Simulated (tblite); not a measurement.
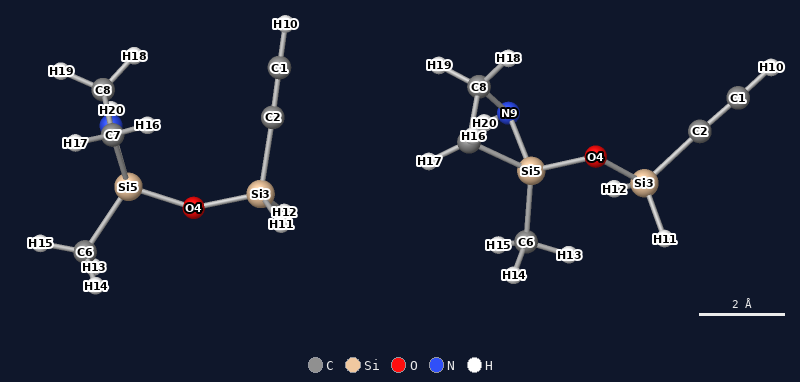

Two geometries of C$_{5}$H$_{11}$NOSi$_{2}$, drawn at one scale. One is the start of a relaxation, the other its converged end. Style: ball-and-stick. Shown at a tilt.

Computed with tblite 0.8.0, GFN2-xTB geometry optimisation, gas phase. 

Q: Which geometry has the lower energy?

A: The left one is the relaxed one. The largest move after the best rigid fit is that of H10, 2.47 Å. Largest moves by element: H 2.47 Å, O 1.73 Å, C 1.72 Å, Si 0.62 Å, N 0.43 Å. Among the contacts that change: Si3–Si5 2.747 → 3.142 Å, Si3–O4 1.737 → 1.626 Å, Si5–C7 1.833 → 1.910 Å, O4–Si5 1.693 → 1.630 Å. Bond angles that change, for instance: Si3–O4–Si5 106.4° → 149.6°, Si5–N9–H20 116.5° → 139.4°, O4–Si5–C6 113.1° → 104.8°. Among other motions, torsion angles change about Si3–O4 by about 145°, O4–Si5 by about 140°, Si5–C6 by about 30°. The energy falls by 162.9 kJ/mol in 282 geometry steps.

The GFN2-xTB geometry optimisation behind this (20 atoms in its input) took 5 s (wall time) on one thread of Arm Neoverse N1, with a peak memory of 0.18 GiB. The host was shared, so the time is rough.
